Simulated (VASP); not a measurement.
# Which axis? Three views of Zn

Zn, hexagonal, space group P6₃/mmc (No. 194); a = 2.656 Å and c = 4.389 Å. This is the relaxed structure, by LDA in VASP.

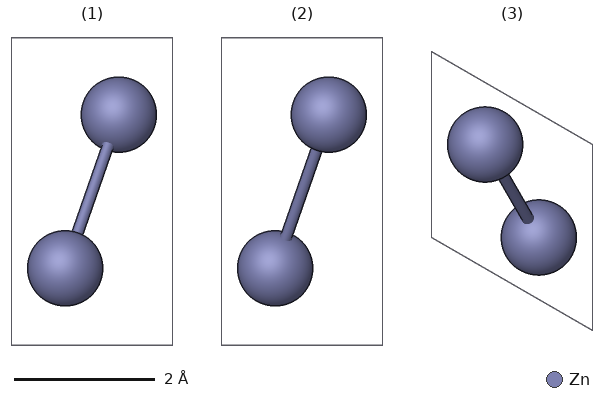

**Which panel looks down c?** Panel (3). Down c the outline of a hexagonal cell is a rhombus with angles of 60° and 120°, 2.66 Å on a side. The other two show rectangles of 2.30 by 4.39 Å, since a and b make an angle of 120° and so one of them is seen foreshortened.

Measured cost: 29 s on 4 MPI ranks of AMD EPYC 7R43 (Zen 3), shared host (VASP, cell relaxation, LDA, Zn, 2 atoms, k-mesh 11×11×6, cutoff 300 eV).
